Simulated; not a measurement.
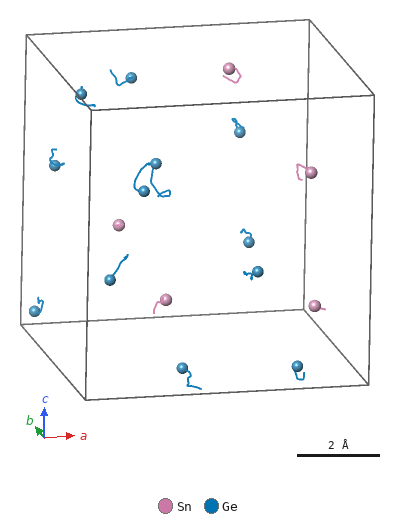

Molecular dynamics of an amorphous cell of composition Sn$_{5}$Ge$_{12}$ (17 atoms in the cell), 222 fs long. It starts from the last geometry of an earlier run, with fresh velocities. Lines trace each atom's path, in the colour of its element; spheres stand at the starting positions. Seen slightly off an axis in the simulation cell.

The calculation used an electronic-structure code, DFT PBE, scalar-relativistic, plane waves, PAW. Set-up: plane-wave cutoff 420 eV; k-point mesh 1 × 1 × 1; Fermi-Dirac smearing 0.103 eV; volume 0.96 times that of the reference cell; set temperature 1200 K; time step 3 fs.

The input:
```yaml
crystal:
  lattice:
    - [7.081566, -0.073508, 0.030664]
    - [-0.073508, 7.715024, -0.346972]
    - [0.030664, -0.346972, 7.536843]
  atoms:
    - { symbol: Sn, position: [0.3102941574, 0.8701029885, 0.3608174993] }
    - { symbol: Sn, position: [0.8859889035, 0.3496924752, 0.1875603201] }
    - { symbol: Sn, position: [0.6461749898, 0.6884552304, 0.930698464] }
    - { symbol: Sn, position: [0.3941812733, 0.4964493064, 0.1960453318] }
    - { symbol: Sn, position: [0.8579932651, 0.3231958445, 0.6560179385] }
    - { symbol: Ge, position: [0.3828331095, 0.1806324137, 0.0434197883] }
    - { symbol: Ge, position: [0.3496639447, 0.8953322663, 0.8607413398] }
    - { symbol: Ge, position: [0.7529511473, 0.9619357128, 0.6342479508] }
    - { symbol: Ge, position: [0.1177256805, 0.1678414526, 0.3647574727] }
    - { symbol: Ge, position: [0.718568586, 0.6461664294, 0.3389398623] }
    - { symbol: Ge, position: [0.2562023393, 0.2705321472, 0.6371230088] }
    - { symbol: Ge, position: [0.6137070551, 0.0568617927, 0.3966088526] }
    - { symbol: Ge, position: [0.0885220375, 0.5312374096, 0.9131361812] }
    - { symbol: Ge, position: [0.0110414908, 0.8395285064, 0.0872261571] }
    - { symbol: Ge, position: [0.0592569391, 0.7837223583, 0.6024101414] }
    - { symbol: Ge, position: [0.7573587822, 0.044419916, 0.0657654145] }
    - { symbol: Ge, position: [0.3749282573, 0.60636569, 0.6388649216] }
  symmetry: { detect: false }
basis:
  ecutwfc: 420
  xc_grid: 1
kpoints:
  mp_grid: { grid: [1, 1, 1], shift: [0.25, 0.25, 0.25] }
hamiltonian:
  xc: pbe
scf:
  occupations: { method: fermi_dirac, width: 0.1034 }
  lower_state_search: "off"
  convergence: { dr2_threshold: 1.0e-05 }
output:
  forces: true
  stress: true
md:
  timestep: 3.0
  n_steps: 74
  ensemble: nvt_langevin
  friction: 0.015
  temperature: 1200.0
  initial_velocities: maxwell_boltzmann
  seed: 82259
```

Run as
```bash
dft run input.yaml --threads 2 --pin off --max-ram 5120MiB --backend cpu --events-out ev --progress --plain --runs-dir out
```

### How do the atoms move?

In the second half of the run the atoms are, in the root-mean-square, this far from where they began (common drift taken out): Ge 0.56 Å, Sn 0.42 Å. Against the typical shortest distance between atoms in the first frame, about 2.6 Å these are large excursions, but over 222 fs one can't yet tell strong vibration from the start of diffusion. The mean temperature in the second half is 1117 K (standard deviation 115 K). The potential energy still changes at the end, so equilibrium isn't shown. The potential energy in the second half lies on average 46.7 meV per atom below the first frame. The mean pressure there is 2.9 GPa.

Limits of the set-up: the periodic images lie only 7.1 Å apart, so the values are limited by the cell's size.

Cost: 3.9 min on 2 threads of Arm Neoverse V2 (shared host), peak memory 0.64 GiB.
